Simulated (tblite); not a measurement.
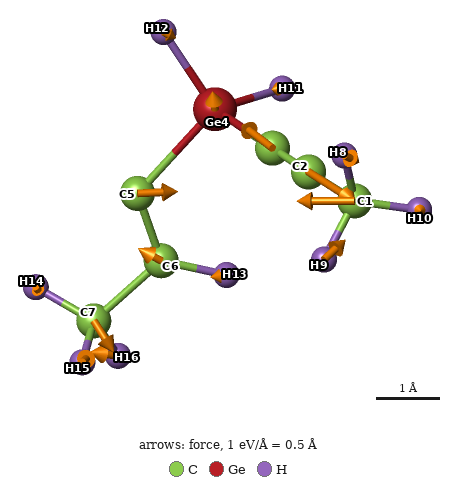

Starting geometry of C6H9Ge (multiplicity 2) with the computed forces as orange arrows. A ball-and-stick model, seen from a free direction.

All numbers below come from tblite, GFN2-xTB geometry optimisation, gas phase. 

**Is this structure relaxed? If not, where do the atoms go?**

It isn't relaxed: the largest force vector, on a C atom, is 3.05 eV/Å. The final displacements have little in common with the starting forces (cosine between the two patterns 0.18). An H atom moves most after the best rigid fit: 1.74 Å. By element the largest moves are H 1.74 Å, C 0.51 Å, Ge 0.10 Å. Among the contacts that change: Ge–H 1.546 → 1.499 Å, C–C 1.493 → 1.447 Å, C–H 1.127 → 1.090 Å, C–Ge 1.923 → 1.890 Å. Among the angles between lasting bonds that change: Ge–C–C 122.4° → 150.5°, C–C–C 116.4° → 125.4°, C–C–H 120.0° → 113.1°. Among other motions, groups turn about C–Ge by about 75°, C–C by about 35°. The energy falls by 0.528 eV in 198 geometry steps.

Timing: the GFN2-xTB geometry optimisation behind this (16 atoms in its input) took 1.9 s on one thread of Arm Neoverse N1, with a peak memory of 0.18 GiB. The host was shared, so the time is rough.
